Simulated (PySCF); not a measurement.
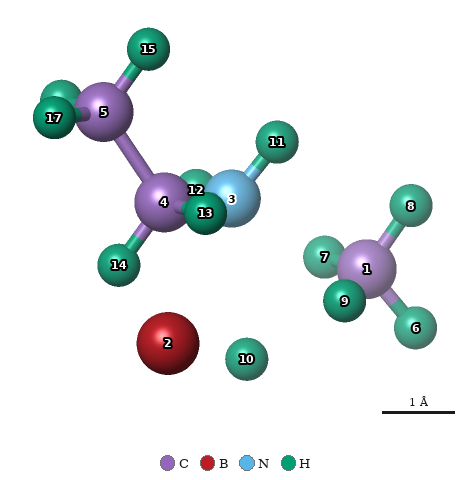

*The structure (ball-and-stick view, seen at a tilt; atoms are numbered from 1 in the order of the input). Sticks are drawn by distance; a stretched bond gets none, so the picture shows separate pieces.*

NMR shielding calculation, with input and output: C₃H₁₂BN

The run: NMR shielding calculation of C₃H₁₂BN. Method and program: GIAO WP04/pcSseg-1 NMR shielding, non-relativistic, gas phase (PySCF 2.14.0).

The run did not end well. The geometry comes from this level: GFN2-xTB, altered.

### The input
```
{"job": {"kind": "nmr", "xc": "WP04", "basis": "pcSseg-1", "pop": false, "scf": {"diis": false, "max_cycle": 62}}, "charge": 0, "multiplicity": 1}
C     -2.521975     0.415702    -0.075689
B      1.116653    -2.785145    -0.548006
N      0.044204     0.202019     0.174081
C      1.299660    -0.540979     0.112071
C      2.499242     0.312657     0.501642
H     -3.476411    -0.042598    -0.322095
H     -2.615417     0.799395     0.942151
H     -2.412546     1.278657    -0.735480
H     -1.133542    -1.011611    -1.357383
H     -1.364508    -1.554124     0.545728
H      0.070958     1.000363    -0.454582
H     -0.117575     0.550873     1.115049
H      1.411443    -0.918083    -0.906068
H      1.208560    -1.401375     0.777512
H      2.600975     1.165956    -0.166788
H      2.397785     0.680938     1.521105
H      3.411248    -0.274514     0.442661
```

The first line tells a small driver script what to run in PySCF; the rest is the geometry in Å.

Launch command:
```bash
OMP_NUM_THREADS=1 python <driver script> task.json out
```

### Output
```
final grid: 120288 points
cycle   1  E = -205.4834441185  dE =  3.355e-01  |g| = 1.080e+00  |ddm| = 3.239e+00
cycle   2  E = -193.4074080675  dE =  1.208e+01  |g| = 4.063e+00  |ddm| = 4.019e+00
cycle   3  E = -138.2792408137  dE =  5.513e+01  |g| = 1.135e+01  |ddm| = 1.506e+01
cycle   4  E = -91.0940620959  dE =  4.719e+01  |g| = 1.187e+01  |ddm| = 2.059e+01
cycle   5  E = -52.7231764770  dE =  3.837e+01  |g| = 1.799e+01  |ddm| = 2.012e+01
cycle   6  E = -63.3591643902  dE = -1.064e+01  |g| = 1.659e+01  |ddm| = 1.908e+01
cycle   7  E = -0.2837636840  dE =  6.308e+01  |g| = 1.840e+01  |ddm| = 3.068e+01
cycle   8  E = -17.7401464368  dE = -1.746e+01  |g| = 1.952e+01  |ddm| = 2.990e+01
cycle   9  E = -0.4658781522  dE =  1.727e+01  |g| = 1.855e+01  |ddm| = 2.760e+01
cycle  10  E = -17.5909371342  dE = -1.713e+01  |g| = 1.950e+01  |ddm| = 2.760e+01
[... 42 cycles left out ...]
cycle  53  E = -0.4941162213  dE =  1.709e+01  |g| = 1.856e+01  |ddm| = 2.749e+01
cycle  54  E = -17.5860384125  dE = -1.709e+01  |g| = 1.950e+01  |ddm| = 2.749e+01
cycle  55  E = -0.4941162213  dE =  1.709e+01  |g| = 1.856e+01  |ddm| = 2.749e+01
cycle  56  E = -17.5860384125  dE = -1.709e+01  |g| = 1.950e+01  |ddm| = 2.749e+01
cycle  57  E = -0.4941162213  dE =  1.709e+01  |g| = 1.856e+01  |ddm| = 2.749e+01
cycle  58  E = -17.5860384125  dE = -1.709e+01  |g| = 1.950e+01  |ddm| = 2.749e+01
cycle  59  E = -0.4941162213  dE =  1.709e+01  |g| = 1.856e+01  |ddm| = 2.749e+01
cycle  60  E = -17.5860384125  dE = -1.709e+01  |g| = 1.950e+01  |ddm| = 2.749e+01
cycle  61  E = -0.4941162213  dE =  1.709e+01  |g| = 1.856e+01  |ddm| = 2.749e+01
cycle  62  E = -17.5860384125  dE = -1.709e+01  |g| = 1.950e+01  |ddm| = 2.749e+01
SCF not converged, last energy = -17.5860384125
```

### Outcome

| quantity | value |
| --- | --- |
| outcome | not converged |
| total energy | −17.586038 hartree |
| HOMO | −90.84 eV |
| LUMO | −90.04 eV |
| dipole moment | 345.61 D |
| hardware | 1 CPU thread, shared host |
| wall time | 28 s |
| peak memory | 0.61 GiB |

### Diagnosis

Some settings of this run were drawn to be unusual or wrong. The run did not converge. At least one of its steps failed, so the values that rest on that step are not results.

Hardware used: one thread of Arm Neoverse V2. The machine was shared with other jobs.
